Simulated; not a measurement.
# N on W(100): change of the work function, part 2 of 4

Aim: the work function of W(100) at several coverages of N (hollow site), and the dipole that each adsorbate carries.

Plane-wave DFT, PBE, built-in PAW.

So far, work function, upper face (eV): step 2 (the clean slab) 4.14.

### 3. The covered slab, k-mesh 4×4×1, coverage 0.111 ML

System of this step: W45N (N/W(100)). The cell holds 46 atoms: 45 W and 1 N. Its edges and angles: a = 9.480 Å, b = 9.480 Å, c = 25.110 Å, α = 90.0°, β = 90.0°, γ = 90.0°. Vacuum lies along c.

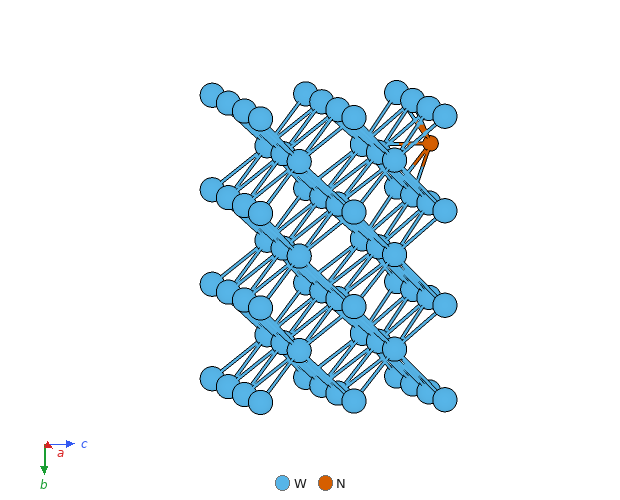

The cell of this step (tungsten blue, nitrogen orange). Some periodic images of atoms are drawn too.

The clean slab as it ended is repeated in the plane and the adsorbate is set on one face; the cell's size fixes the coverage, and the k-mesh shrinks with it to keep the sampling density about even. Adsorbate and upper layers relax, since the dipole depends on the height.

Contents of input.yaml:

```yaml
crystal:
  lattice:
    - [9.48, 0.0, 0.0]
    - [0.0, 9.48, 0.0]
    - [0.0, 0.0, 25.1098318166]
  atoms:
    - { symbol: W, position: [0.0, 0.0, 0.3584253398] }
    - { symbol: W, position: [0.1666666667, 0.1666666667, 0.4213488993] }
    - { symbol: W, position: [0.0, 0.0, 0.4842393472] }
    - { symbol: W, position: [0.1666666667, 0.1666666667, 0.5497362957] }
    - { symbol: W, position: [0.0, 0.0, 0.6067028418] }
    - { symbol: W, position: [0.0, 0.3333333333, 0.3584253398] }
    - { symbol: W, position: [0.1666666667, 0.5, 0.4213488993] }
    - { symbol: W, position: [0.0, 0.3333333333, 0.4842393472] }
    - { symbol: W, position: [0.1666666667, 0.5, 0.5497362957] }
    - { symbol: W, position: [0.0, 0.3333333333, 0.6067028418] }
    - { symbol: W, position: [0.0, 0.6666666667, 0.3584253398] }
    - { symbol: W, position: [0.1666666667, 0.8333333333, 0.4213488993] }
    - { symbol: W, position: [0.0, 0.6666666667, 0.4842393472] }
    - { symbol: W, position: [0.1666666667, 0.8333333333, 0.5497362957] }
    - { symbol: W, position: [0.0, 0.6666666667, 0.6067028418] }
    - { symbol: W, position: [0.3333333333, 0.0, 0.3584253398] }
    - { symbol: W, position: [0.5, 0.1666666667, 0.4213488993] }
    - { symbol: W, position: [0.3333333333, 0.0, 0.4842393472] }
    - { symbol: W, position: [0.5, 0.1666666667, 0.5497362957] }
    - { symbol: W, position: [0.3333333333, 0.0, 0.6067028418] }
    - { symbol: W, position: [0.3333333333, 0.3333333333, 0.3584253398] }
    - { symbol: W, position: [0.5, 0.5, 0.4213488993] }
    - { symbol: W, position: [0.3333333333, 0.3333333333, 0.4842393472] }
    - { symbol: W, position: [0.5, 0.5, 0.5497362957] }
    - { symbol: W, position: [0.3333333333, 0.3333333333, 0.6067028418] }
    - { symbol: W, position: [0.3333333333, 0.6666666667, 0.3584253398] }
    - { symbol: W, position: [0.5, 0.8333333333, 0.4213488993] }
    - { symbol: W, position: [0.3333333333, 0.6666666667, 0.4842393472] }
    - { symbol: W, position: [0.5, 0.8333333333, 0.5497362957] }
    - { symbol: W, position: [0.3333333333, 0.6666666667, 0.6067028418] }
    - { symbol: W, position: [0.6666666667, 0.0, 0.3584253398] }
    - { symbol: W, position: [0.8333333333, 0.1666666667, 0.4213488993] }
    - { symbol: W, position: [0.6666666667, 0.0, 0.4842393472] }
    - { symbol: W, position: [0.8333333333, 0.1666666667, 0.5497362957] }
    - { symbol: W, position: [0.6666666667, 0.0, 0.6067028418] }
    - { symbol: W, position: [0.6666666667, 0.3333333333, 0.3584253398] }
    - { symbol: W, position: [0.8333333333, 0.5, 0.4213488993] }
    - { symbol: W, position: [0.6666666667, 0.3333333333, 0.4842393472] }
    - { symbol: W, position: [0.8333333333, 0.5, 0.5497362957] }
    - { symbol: W, position: [0.6666666667, 0.3333333333, 0.6067028418] }
    - { symbol: W, position: [0.6666666667, 0.6666666667, 0.3584253398] }
    - { symbol: W, position: [0.8333333333, 0.8333333333, 0.4213488993] }
    - { symbol: W, position: [0.6666666667, 0.6666666667, 0.4842393472] }
    - { symbol: W, position: [0.8333333333, 0.8333333333, 0.5497362957] }
    - { symbol: W, position: [0.6666666667, 0.6666666667, 0.6067028418] }
    - { symbol: "N", position: [0.1666666667, 0.1666666667, 0.6415746602] }
kpoints:
  mp_grid: { grid: [4, 4, 1] }
hamiltonian:
  xc: pbe
scf:
  occupations: { method: fermi_dirac, width: 0.1 }
  convergence: { dr2_threshold: 1.0e-08 }
efield:
  axis: 3
  dipole_correction: true
  ramp_position: 0.97
  ramp_width: 0.06
relax:
  f_tol: 0.02
  max_steps: 60
  constraints:
    - { sites: [0, 1, 5, 6, 10, 11, 15, 16, 20, 21, 25, 26, 30, 31, 35, 36, 40, 41] }
output:
  write_potential: true
  write_density: true
  volumetric_format: npy
```

Run with:

```
$ dft run input.yaml --threads 4 --pin off --max-ram 16384MiB --backend cpu --events-out ev --progress --plain --runs-dir out
```

Numbers of over 12 decimals in the logs are rounded to 6 here.

Output:

```text
[...]
Crystal: 46 atoms, lattice volume = 2256.631 Å³
Basis set: ecut = 420 eV, 44123 PW (Γ), exchange–correlation on 128×128×360 points (8 copies of the dense FFT grid, shifted against one another)
Bands: 381, of which v1, the nominal top of the filled ones, is band 318 counted from 1 (317 counted from 0)
Symmetry: 8 space group operations
[...]
k-points: 6 of 16
[...]
SCF iter   1: F=—  HF=-467657.223384 eV  |F-HF|=—  |Δ(HF+E_count)|=         —  Δρ=5.99e-3  dr2=2.64e0  ethr=1.77e-3  p=-0.028 e·Å  D=-2.25e-3 V/Å  ΔV_dip=0.06 eV  dr2_dipole=1.02e-1  V_vac-E_F(+/−)=4.40/4.34 eV  ⟨swp⟩=11.7  Hψ=12181  notcnv=0
[...]
SCF iter  11: F=-467656.976117 eV  HF=-467656.976117 eV  |F-HF|=5.82e-11  |Δ(HF+E_count)|=   1.59e-8  Δρ=2.27e-7  dr2=3.86e-9  ethr=1.57e-12  p=0.056 e·Å  D=4.48e-3 V/Å  ΔV_dip=-0.11 eV  dr2_dipole=1.24e-11  V_vac-E_F(+/−)=4.14/4.25 eV  ⟨swp⟩=10.8  Hψ=15159  notcnv=0
SCF 1 converged in 11 iterations: F = -467656.976117 eV  dr2 = 3.86e-9
[...]
relax step   1: F+E_penalty+E_count = -467656.97611661 eV  Δ(F+E_penalty+E_count) = +0.000e0 eV  max|allowed force component| = 2.500e0 eV/Å  Δτ_max = 0.0000 Å  (11 SCF iters, accepted)
[...]
iter 1 solved again at ethr=3.76e-4 eV; its pass at ethr=3.10e-3 eV (dr2=2.39e0 eV) is discarded
[...]
SCF iter  11: F=-467657.830325 eV  HF=-467657.830325 eV  |F-HF|=6.69e-9  |Δ(HF+E_count)|=   1.94e-8  Δρ=1.83e-7  dr2=1.50e-9  ethr=1.57e-12  p=0.086 e·Å  D=6.91e-3 V/Å  ΔV_dip=-0.17 eV  dr2_dipole=1.24e-11  V_vac-E_F(+/−)=4.08/4.25 eV  ⟨swp⟩=10.3  Hψ=14642  notcnv=0
SCF 2 converged in 11 iterations: F = -467657.830325 eV  dr2 = 1.50e-9
relax step   2: F+E_penalty+E_count = -467657.83032529 eV  Δ(F+E_penalty+E_count) = -8.542e-1 eV  max|allowed force component| = 8.947e-1 eV/Å  Δτ_max = 0.1949 Å  (11 SCF iters, accepted)
SCF iter   1: F=—  HF=-467658.078337 eV  |F-HF|=—  |Δ(HF+E_count)|=         —  Δρ=4.88e-3  dr2=7.08e-1  ethr=2.72e-3  p=0.086 e·Å  D=6.91e-3 V/Å  ΔV_dip=-0.17 eV  dr2_dipole=2.02e-2  V_vac-E_F(+/−)=4.07/4.25 eV  ⟨swp⟩=4.8  Hψ=4591  notcnv=0
[...]
SCF iter  10: F=-467657.965685 eV  HF=-467657.965685 eV  |F-HF|=1.69e-8  |Δ(HF+E_count)|=   1.37e-7  Δρ=4.33e-7  dr2=9.34e-9  ethr=1.57e-12  p=0.096 e·Å  D=7.66e-3 V/Å  ΔV_dip=-0.19 eV  dr2_dipole=8.20e-11  V_vac-E_F(+/−)=4.05/4.24 eV  ⟨swp⟩=11.8  Hψ=17269  notcnv=0
SCF 3 converged in 10 iterations: F = -467657.965685 eV  dr2 = 9.34e-9
relax step   3: F+E_penalty+E_count = -467657.96568533 eV  Δ(F+E_penalty+E_count) = -1.354e-1 eV  max|allowed force component| = 8.530e-1 eV/Å  Δτ_max = 0.1686 Å  (10 SCF iters, accepted)
[...]
relax step   4: F+E_penalty+E_count = -467658.05051389 eV  Δ(F+E_penalty+E_count) = -8.483e-2 eV  max|allowed force component| = 3.191e-1 eV/Å  Δτ_max = 0.0712 Å  (10 SCF iters, accepted)
[...]
relax step   5: F+E_penalty+E_count = -467658.12828818 eV  Δ(F+E_penalty+E_count) = -7.777e-2 eV  max|allowed force component| = 2.383e-1 eV/Å  Δτ_max = 0.0976 Å  (10 SCF iters, accepted)
[...]
relax step   6: F+E_penalty+E_count = -467658.15677991 eV  Δ(F+E_penalty+E_count) = -2.849e-2 eV  max|allowed force component| = 1.728e-1 eV/Å  Δτ_max = 0.0746 Å  (10 SCF iters, accepted)
[...]
relax step   7: F+E_penalty+E_count = -467658.16141491 eV  Δ(F+E_penalty+E_count) = -4.635e-3 eV  max|allowed force component| = 9.095e-2 eV/Å  Δτ_max = 0.0197 Å  (8 SCF iters, accepted)
SCF iter   1: F=—  HF=-467658.160304 eV  |F-HF|=—  |Δ(HF+E_count)|=         —  Δρ=3.00e-4  dr2=6.15e-3  ethr=6.64e-6  p=0.054 e·Å  D=4.36e-3 V/Å  ΔV_dip=-0.11 eV  dr2_dipole=9.86e-5  V_vac-E_F(+/−)=4.13/4.24 eV  ⟨swp⟩=2.0  Hψ=3737  notcnv=0
[...]
SCF iter   7: F=-467658.161595 eV  HF=-467658.161595 eV  |F-HF|=3.98e-8  |Δ(HF+E_count)|=   6.65e-8  Δρ=4.28e-7  dr2=8.48e-9  ethr=1.57e-12  p=0.057 e·Å  D=4.56e-3 V/Å  ΔV_dip=-0.11 eV  dr2_dipole=5.04e-10  V_vac-E_F(+/−)=4.13/4.24 eV  ⟨swp⟩=9.3  Hψ=18134  notcnv=0
SCF 8 converged in 7 iterations: F = -467658.161595 eV  dr2 = 8.48e-9
relax step   8: F+E_penalty+E_count = -467658.16159465 eV  Δ(F+E_penalty+E_count) = -1.797e-4 eV  max|allowed force component| = 1.454e-2 eV/Å  Δτ_max = 0.0071 Å  (7 SCF iters, accepted)
NSCF: frozen V_eff on 6 k-points
the search or the solves at the SCF's close seem to have found levels that the self-consistency loop had missed (the run counts 1). By its estimate they hold under 1e-12 electrons; where the run keeps them, the occupations were computed again with them
SCF converged after 7 iterations
Free energy (F): -467658.161595 eV
[...]
Internal energy: -467656.689107 eV  (E = F + TS)
E sigma→0 (E₀):  -467657.425351 eV
Entropy (-TS):   -1.472488 eV (-32.011 meV/atom)
Fermi energy:    4.408508 eV
Dipole field:    D = 0.004567 V/Å  (p = 0.056951 e·Å, saw-weighted, corrected)
Work function:   Φ+ = 4.1285 eV   Φ− = 4.2432 eV
[...]
--- Forces (eV/Å), atoms counted from 1 ---
  atom   1  W     -0.02329692    -0.02329692     1.28199596
  atom   2  W      0.00000000     0.00000000    -1.37668701
  atom   3  W     -0.00487557    -0.00487557    -0.00277636
  atom   4  W      0.00000000     0.00000000    -0.01454375
  atom   5  W     -0.00440579    -0.00440579    -0.00143613
  atom   6  W     -0.02329692     0.02329692     1.28199596
  atom   7  W      0.00000000     0.05461611    -1.17244397
  atom   8  W     -0.00487557     0.00487557    -0.00277636
  atom   9  W      0.00000000     0.00785113    -0.00655295
  atom  10  W     -0.00440579     0.00440579    -0.00143613
  atom  11  W      0.08304106     0.00000000     1.27252169
  atom  12  W      0.00000000    -0.05461611    -1.17244397
  atom  13  W     -0.00353570     0.00000000     0.00316634
  atom  14  W      0.00000000    -0.00785113    -0.00655295
  atom  15  W     -0.00458350     0.00000000     0.00772391
  atom  16  W      0.02329692    -0.02329692     1.28199596
  atom  17  W      0.05461611     0.00000000    -1.17244397
  atom  18  W      0.00487557    -0.00487557    -0.00277636
  atom  19  W      0.00785113     0.00000000    -0.00655295
  atom  20  W      0.00440579    -0.00440579    -0.00143613
  atom  21  W      0.02329692     0.02329692     1.28199596
  atom  22  W     -0.00616855    -0.00616855    -1.34385736
  atom  23  W      0.00487557     0.00487557    -0.00277636
  atom  24  W     -0.00103066    -0.00103066     0.00074484
  atom  25  W      0.00440579     0.00440579    -0.00143613
  atom  26  W     -0.08304106     0.00000000     1.27252169
  atom  27  W     -0.00616855     0.00616855    -1.34385736
  atom  28  W      0.00353570     0.00000000     0.00316634
  atom  29  W     -0.00103066     0.00103066     0.00074484
  atom  30  W      0.00458350     0.00000000     0.00772391
  atom  31  W      0.00000000     0.08304106     1.27252169
  atom  32  W     -0.05461611     0.00000000    -1.17244397
  atom  33  W      0.00000000    -0.00353570     0.00316634
  atom  34  W     -0.00785113     0.00000000    -0.00655295
  atom  35  W      0.00000000    -0.00458350     0.00772391
  atom  36  W      0.00000000    -0.08304106     1.27252169
  atom  37  W      0.00616855    -0.00616855    -1.34385736
  atom  38  W      0.00000000     0.00353570     0.00316634
  atom  39  W      0.00103066    -0.00103066     0.00074484
  atom  40  W      0.00000000     0.00458350     0.00772391
  atom  41  W      0.00000000     0.00000000     1.23106549
  atom  42  W      0.00616855     0.00616855    -1.34385736
  atom  43  W      0.00000000     0.00000000     0.01096895
  atom  44  W      0.00103066     0.00103066     0.00074484
  atom  45  W      0.00000000     0.00000000     0.00054689
  atom  46  N     -0.00000000     0.00000000    -0.00766448
  max |Σ_I F_I| component: 3.00e-5 eV/Å
--- Band table (eV; the first three rows and the last of 6) ---
  k-point 0: bands = [... 314 lower, 4.3983, 4.4220, 4.4220, 4.4257, 4.4608, 4.4831, 4.4831, 4.6114, ... 59 higher]
  k-point 1: bands = [... 314 lower, 4.2545, 4.3385, 4.3850, 4.4315, 4.4426, 4.4597, 4.5405, 4.5869, ... 59 higher]
  k-point 2: bands = [... 314 lower, 4.2258, 4.2670, 4.3223, 4.4651, 4.5072, 4.5471, 4.5704, 4.5805, ... 59 higher]
  k-point 5: bands = [... 314 lower, 4.2862, 4.2862, 4.3359, 4.5071, 4.5183, 4.5234, 4.5234, 4.5257, ... 59 higher]
--- Relaxed structure (8 steps of the walk, 8 accepted, 0 SCFs on fresh bases) ---
  F+E_penalty+E_count = -467658.16159465 eV   max|allowed force component| = 1.454e-2 eV/Å
  atoms:
    - { symbol: W, position: [1.666665959832375e-11, 1.666665959832375e-11, 0.358425] }
    - { symbol: W, position: [0.166667, 0.166667, 0.4213488993] }
    - { symbol: W, position: [-0.00083268, -0.00083268, 0.484328] }
    - { symbol: W, position: [0.166667, 0.166667, 0.543872] }
    - { symbol: W, position: [0.010151, 0.010151, 0.608323] }
    - { symbol: W, position: [1.666665959832375e-11, 0.333333, 0.358425] }
    - { symbol: W, position: [0.166667, 0.500000, 0.4213488993] }
    - { symbol: W, position: [-0.00083268, 0.334166, 0.484328] }
    - { symbol: W, position: [0.166667, 0.501986, 0.551412] }
    - { symbol: W, position: [0.010151, 0.323182, 0.608323] }
    - { symbol: W, position: [1.666665959832375e-11, 0.666667, 0.358425] }
    - { symbol: W, position: [0.166667, 0.833333, 0.4213488993] }
    - { symbol: W, position: [0.00135884, 0.666667, 0.484151] }
    - { symbol: W, position: [0.166667, 0.831348, 0.551412] }
    - { symbol: W, position: [-0.025663, 0.666667, 0.608228] }
    - { symbol: W, position: [0.333333, 1.666665959832375e-11, 0.358425] }
    - { symbol: W, position: [0.500000, 0.166667, 0.4213488993] }
    - { symbol: W, position: [0.334166, -0.00083268, 0.484328] }
    - { symbol: W, position: [0.501986, 0.166667, 0.551412] }
    - { symbol: W, position: [0.323182, 0.010151, 0.608323] }
    - { symbol: W, position: [0.333333, 0.333333, 0.358425] }
    - { symbol: W, position: [0.500000, 0.500000, 0.4213488993] }
    - { symbol: W, position: [0.334166, 0.334166, 0.484328] }
    - { symbol: W, position: [0.498883, 0.498883, 0.548212] }
    - { symbol: W, position: [0.323182, 0.323182, 0.608323] }
    - { symbol: W, position: [0.333333, 0.666667, 0.358425] }
    - { symbol: W, position: [0.500000, 0.833333, 0.4213488993] }
    - { symbol: W, position: [0.331974, 0.666667, 0.484151] }
    - { symbol: W, position: [0.498883, 0.834450, 0.548212] }
    - { symbol: W, position: [0.358997, 0.666667, 0.608228] }
    - { symbol: W, position: [0.666667, 1.666665959832375e-11, 0.358425] }
    - { symbol: W, position: [0.833333, 0.166667, 0.4213488993] }
    - { symbol: W, position: [0.666667, 0.00135884, 0.484151] }
    - { symbol: W, position: [0.831348, 0.166667, 0.551412] }
    - { symbol: W, position: [0.666667, -0.025663, 0.608228] }
    - { symbol: W, position: [0.666667, 0.333333, 0.358425] }
    - { symbol: W, position: [0.833333, 0.500000, 0.4213488993] }
    - { symbol: W, position: [0.666667, 0.331974, 0.484151] }
    - { symbol: W, position: [0.834450, 0.498883, 0.548212] }
    - { symbol: W, position: [0.666667, 0.358997, 0.608228] }
    - { symbol: W, position: [0.666667, 0.666667, 0.358425] }
    - { symbol: W, position: [0.833333, 0.833333, 0.4213488993] }
    - { symbol: W, position: [0.666667, 0.666667, 0.484436] }
    - { symbol: W, position: [0.834450, 0.834450, 0.548212] }
    - { symbol: W, position: [0.666667, 0.666667, 0.610658] }
    - { symbol: N, position: [0.166667, 0.166667, 0.631246] }
```

Run time: 37 min. Hardware: 4 threads of Arm Neoverse V1, shared host; peak memory 12 GiB; 2.4 h of CPU time.

This run has no spin polarisation although its electron count is odd.

Step by step:

```
step  energy less that of the first step (eV)  largest force component (eV/Å)
   1                                   0.0000                          2.4999
   2                                  -0.8542                          0.8947
   3                                  -0.9896                          0.8530
   4                                  -1.0744                          0.3191
   5                                  -1.1522                          0.2383
   6                                  -1.1807                          0.1728
   7                                  -1.1853                          0.0909
   8                                  -1.1855                          0.0145
```

Forces are held to the 8 operations that the run works with; a distortion that breaks them can't arise in this run.

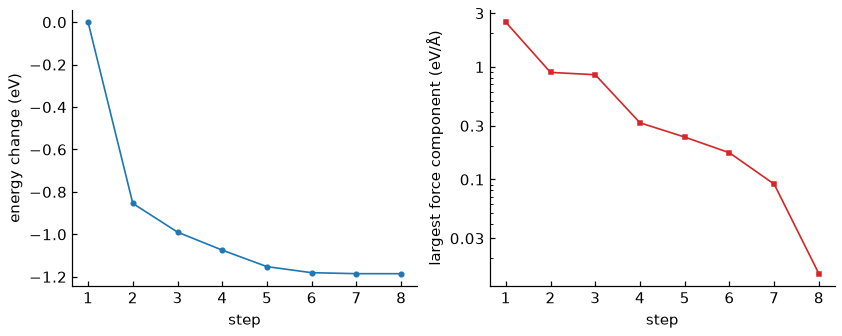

Energy and largest force along the relaxation.

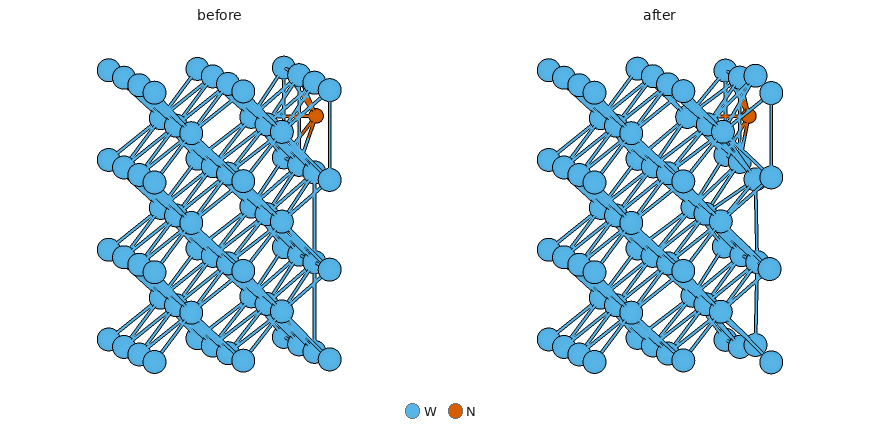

Before and after, at one scale.

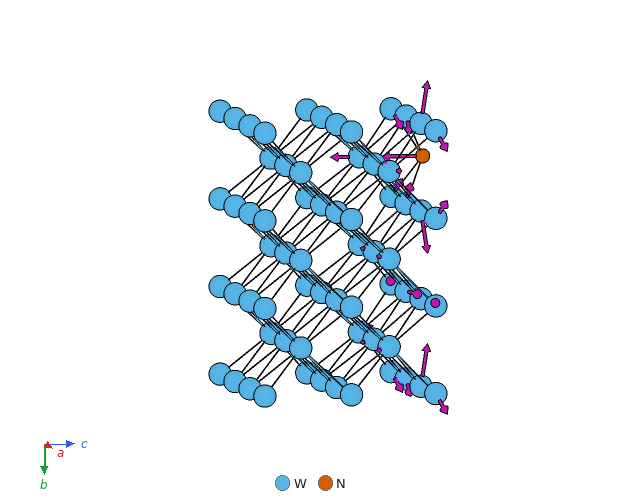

Displacements in the relaxation, exaggerated; the longest in the cell stands for 0.26 Å. Some periodic images of atoms are drawn too.

The atoms that moved most (Å):

```
atom      dx      dy      dz  length
 N46   0.000   0.000  -0.259   0.259
 W35   0.000  -0.243   0.038   0.246
 W15  -0.243   0.000   0.038   0.246
 W30   0.243   0.000   0.038   0.246
 W40   0.000   0.243   0.038   0.246
  W4   0.000   0.000  -0.147   0.147
  W5   0.096   0.096   0.041   0.142
 W20  -0.096   0.096   0.041   0.142
```

Numbers from this step:

```
energy at zero smearing        : -467657.4254 eV
work function, upper face      : 4.128 eV
work function, lower face      : 4.243 eV
dipole along the normal        : 0.05695 e·Å
step between the vacuum levels : -0.1147 eV
```

Running mean over 1.58 Å of the planar mean; the ramp of the sawtooth is left out. Table of electron's electrostatic potential energy less the Fermi level by z:

```
z (Å)  electron's electrostatic potential energy less the Fermi level (eV)
    4                                                                 4.24
    5                                                                 4.23
    6                                                                 4.15
    7                                                                 3.40
    8                                                                -2.57
    9                                                                -11.3
   10                                                                -12.4
   11                                                                -12.6
   12                                                                -12.6
   13                                                                -12.2
   14                                                                -13.0
   15                                                                -13.0
   16                                                                -6.23
   17                                                                 2.56
   18                                                                 3.97
   19                                                                 4.11
   20                                                                 4.13
   21                                                                 4.13
   22                                                                 4.13
```

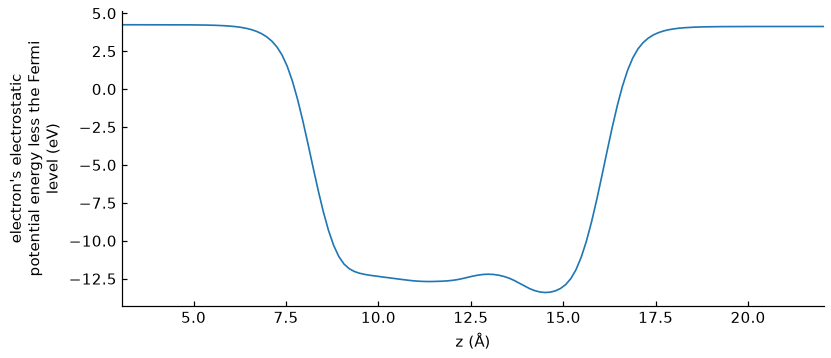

Electron's electrostatic potential energy less the Fermi level, plotted against z.

The relaxation took 8 steps and lowered the energy by 1.2 eV; the largest force on the free atoms ends at 0.015 eV/Å.

The covered face has 4.13 eV, -0.01 eV against the clean one; the bare back face has moved by -0.01 eV, a measure of how thin the slab is.

(Part 2 of 4 ends here.)

[Logs are printed without paths, hosts, clocks, repeated set-up lines and the standing remarks that a program may print on its own settings, such as how far it seeks lower states.]

[Hosts, paths, dates, database ids (printed as entryN), source tags and the programs' standing remarks are cut or masked in the printed files.]

[Maps of the electrostatic potential energy from the program leave out the sawtooth potential of an applied field or a dipole correction, so their vacuum need not be flat; planar profiles and work functions include it.]
